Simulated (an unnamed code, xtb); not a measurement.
**Errors in the dipole moment**

8 molecules of light elements (H to F); the dipole moment in D, computed less measured. Shapes, held fixed at every level: PBE0-D4/def2-TZVP. No vibrational averaging. Dipoles are compared by magnitude; molecules under 1 D, whose direction can flip, are left out. Programs: unnamed code, xtb 6.7.1. Measured values: NIST CCCBDB.

Levels: A = GFN1-xTB; B = PBE-D4/def2-TZVPP; C = PBE0/def2-SVP; D = wB97M-V/def2-TZVPP.

```json
{"molecule": "H2O (water)", "measured": "1.85", "A": "+0.98", "B": "+0.04", "C": "+0.15", "D": "+0.09"}
{"molecule": "C2F3N (cyanotrifluoromethane)", "measured": "1.33", "A": "-0.76", "B": "+0.15", "C": "-0.05", "D": "+0.07"}
{"molecule": "C2H3F (SMILES C=CF)", "measured": "1.43", "A": "+0.30", "B": "-0.23", "C": "-0.12", "D": "-0.09"}
{"molecule": "C2HF3 (trifluoroethylene)", "measured": "1.40", "A": "+0.29", "B": "-0.31", "C": "-0.19", "D": "-0.18"}
{"molecule": "C2H4F2 (1,1-difluoroethane)", "measured": "2.27", "A": "+0.47", "B": "-0.22", "C": "-0.13", "D": "-0.08"}
{"molecule": "C2H5F (SMILES CCF)", "measured": "1.96", "A": "+0.38", "B": "-0.21", "C": "-0.12", "D": "-0.09"}
{"molecule": "C3H6O (SMILES CC1CO1)", "measured": "2.01", "A": "+0.87", "B": "-0.25", "C": "-0.04", "D": "-0.08"}
{"molecule": "C4H5N (pyrrole)", "measured": "1.84", "A": "+0.70", "B": "+0.09", "C": "+0.19", "D": "+0.11"}
```

Q: Sum up the errors.

A: 
```json
{"level": "GFN1-xTB", "kind": "semi-empirical", "mean error": "+0.404", "mean absolute error": "0.594", "worst case": "H2O"}
{"level": "PBE-D4/def2-TZVPP", "kind": "GGA", "mean error": "-0.117", "mean absolute error": "0.188", "worst case": "C2HF3"}
{"level": "PBE0/def2-SVP", "kind": "global hybrid", "mean error": "-0.039", "mean absolute error": "0.124", "worst case": "C2HF3"}
{"level": "wB97M-V/def2-TZVPP", "kind": "range-separated hybrid", "mean error": "-0.031", "mean absolute error": "0.099", "worst case": "C2HF3"}
```

On this set wB97M-V/def2-TZVPP has the smallest mean absolute error and GFN1-xTB the largest. GFN1-xTB is too high in 7 of 8; PBE0/def2-SVP is too low in 6 of 8. The tabulated values of C2F3N, C2HF3, C4H5N are in doubt (older tables, estimates, or at odds with other calculations) and kept here. Over the 5 molecules whose values aren't doubted the mean absolute errors are A 0.600; B 0.190; C 0.112; D 0.086. The smallest two are near a tie. The set is small.

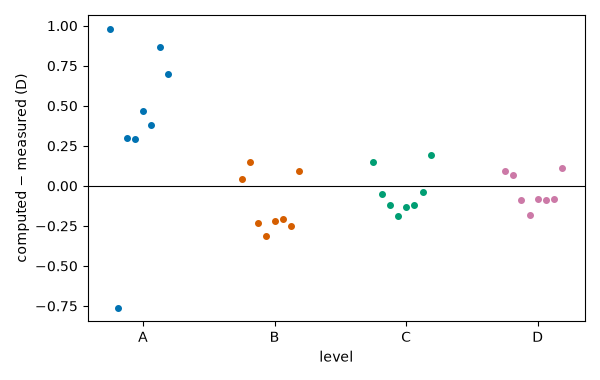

Errors of each level, one point a molecule.

Cost: timed runs behind this, on various AMD EPYC, Arm Neoverse and Intel Xeon processors (where recorded). Among them: PBE-D4/def2-TZVPP single point in the unnamed code (7 runs, 6 to 10 atoms), 1.1 to 4.4 s each on 2 threads; wB97M-V/def2-TZVPP single point in the unnamed code (7 runs, 6 to 10 atoms), 4.1 to 19 s each on 2 threads; PBE0-D4/def2-TZVP vibrational analysis in the unnamed code (8 runs, 3 to 10 atoms), 0.8 s to 3.2 min each on 2 threads. The times give a sense of scale, and aren't a controlled comparison. Some hosts were shared, and the unnamed code was a development build.
